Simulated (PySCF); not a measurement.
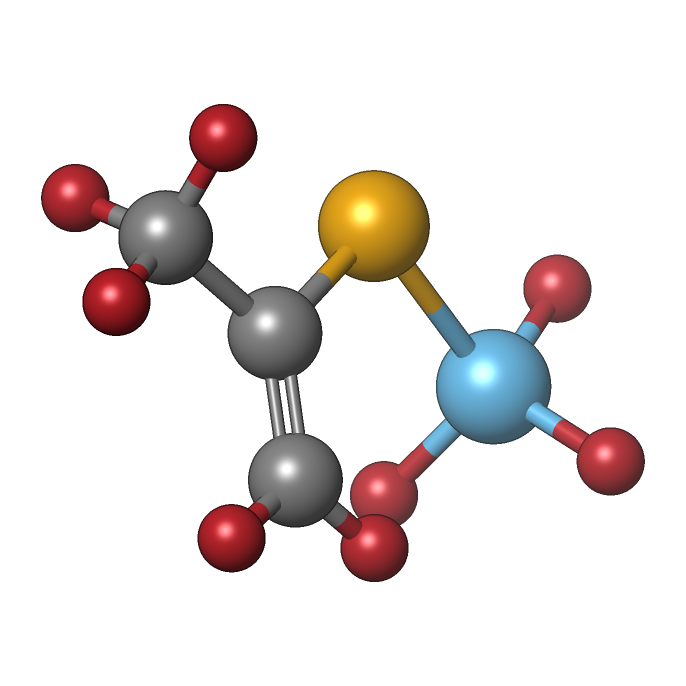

A ball-and-stick model of a molecule. Double and triple bonds are drawn as two and three sticks. Colours: carbon grey, sulfur orange, silicon blue, hydrogen red.

Computed geometry: GFN2-xTB optimisation. No frequency run is at hand to confirm it as a minimum.

Describe the molecule.

It has 13 atoms: 3 carbon, 8 hydrogen, 1 sulfur and 1 silicon (C3H8SSi). Its SMILES string is `C=C(C)S[SiH3]`. It has no ring. Among its groups: alkene, Si–H bond. The point group is C1. Coordination: 2 C trigonal planar; 1 C tetrahedral; 1 S bent; 1 Si tetrahedral.

More results for the same structure follow; atom numbers are the same in all pictures, views and colours differ.

Geometry

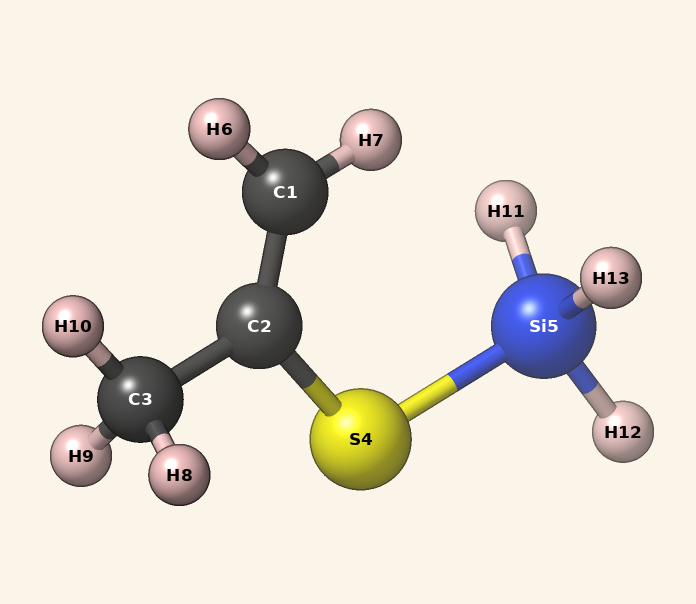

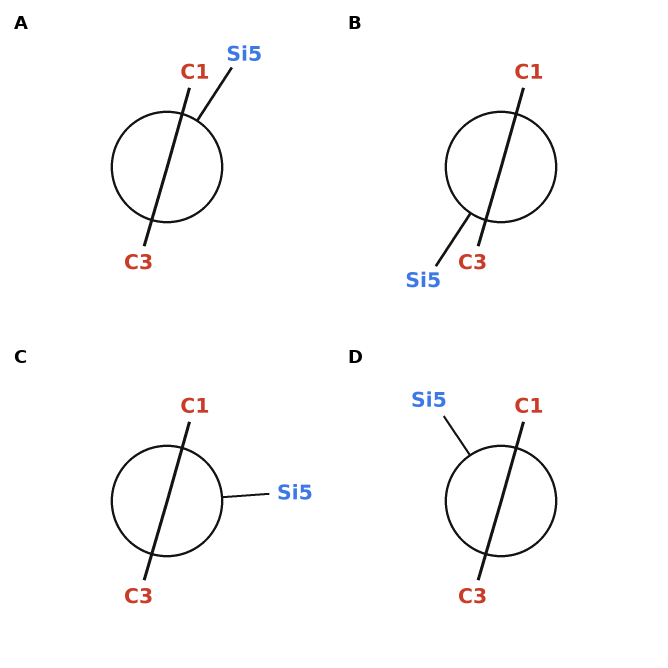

Distant atoms are faded towards the background colour. Bonds that would overlap in a projection are set slightly apart. No frequency run is at hand to confirm it as a minimum.

Which Newman projection shows the view along C2–S4, with C2 in front?

Answer. A. The torsion angle C3–C2–S4–Si5 is −170°, antiperiplanar (anti).

Electronic properties

No frequency run is at hand to confirm it as a minimum. Level of theory: PBE0/def2-SVPD, gas phase (PySCF 2.14.0). Excitations: vertical, linear response.

Estimate the HOMO energy (Kohn–Sham orbital).

Answer. −6.54 eV.

What is the dipole moment?

Answer. 0.95 D.

Give the brightest of the 6 lowest singlets at this level.

Answer. 5.80 eV.

Give the LUMO energy (Kohn–Sham orbital) at this level.

Answer. −0.01 eV.

Polarisability

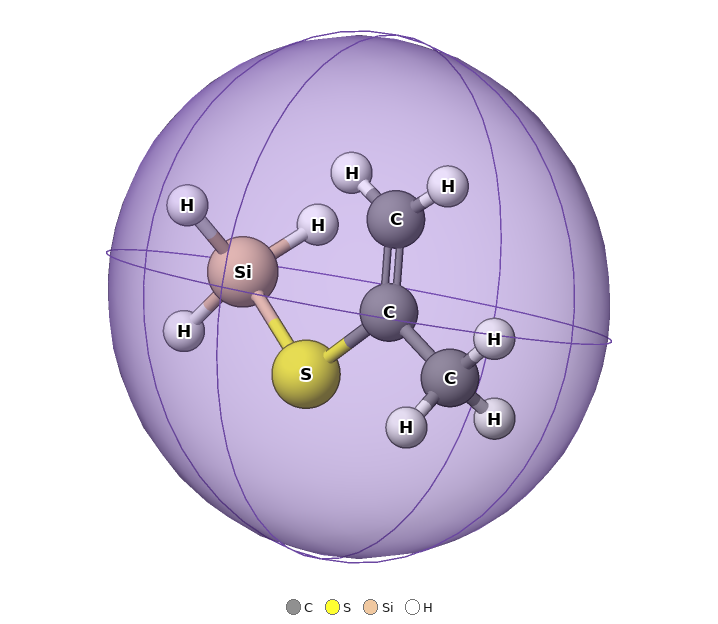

The ellipsoid shows the static dipole polarisability: its half-axes are proportional to the principal values. No frequency run is at hand to confirm it as a minimum. Level of theory: PBE0/def2-SVPD (PySCF 2.14.0).

How large and how anisotropic is the polarisability?

Answer. Principal values 64.6, 89.2, 104.2 bohr³; mean 86.0 bohr³ (12.74 Å³); anisotropy 34.6 bohr³, so the longest axis is 1.61 times the shortest.

NMR shielding

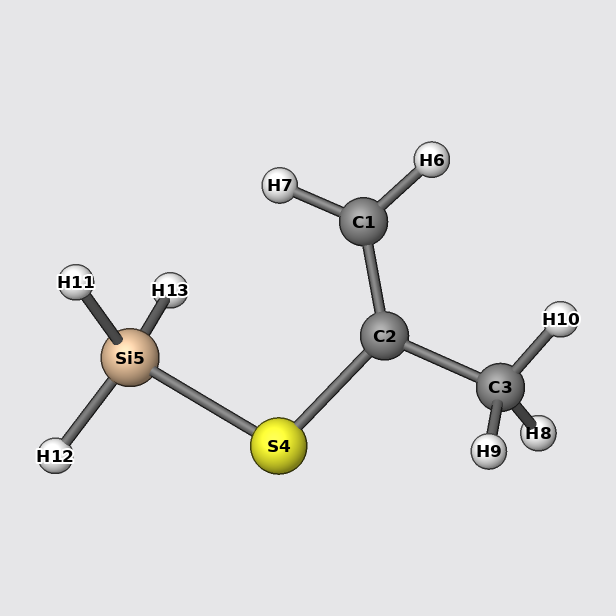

The questions are on isotropic NMR shieldings of the H atoms. No frequency run is at hand to confirm it as a minimum. Level of theory: GIAO PBE0/pcSseg-1 NMR shielding, non-relativistic, gas phase (PySCF 2.14.0).

Give the isotropic NMR shieldings of the H atoms atom by atom.

```json
{"atom": "H6", "σ (ppm)": "26.32"}
{"atom": "H7", "σ (ppm)": "26.96"}
{"atom": "H8", "σ (ppm)": "29.46"}
{"atom": "H9", "σ (ppm)": "29.60"}
{"atom": "H10", "σ (ppm)": "29.64"}
{"atom": "H11", "σ (ppm)": "27.08"}
{"atom": "H12", "σ (ppm)": "27.32"}
{"atom": "H13", "σ (ppm)": "27.15"}
```

The geometry is semi-empirical. Around Si such bond lengths and angles can be off by a tenth of an ångström or more and by several degrees, and values that hang on the shape move with them.

Wall-clock times with 13 atoms in the input: PBE0/pcSseg-1 NMR shielding, 18 s; TDDFT PBE0/def2-SVPD, 21 s. They ran on one thread of Intel Xeon Platinum 8259CL. Each time covers all that its run computed. The hosts were shared with other jobs, which can slow a run.
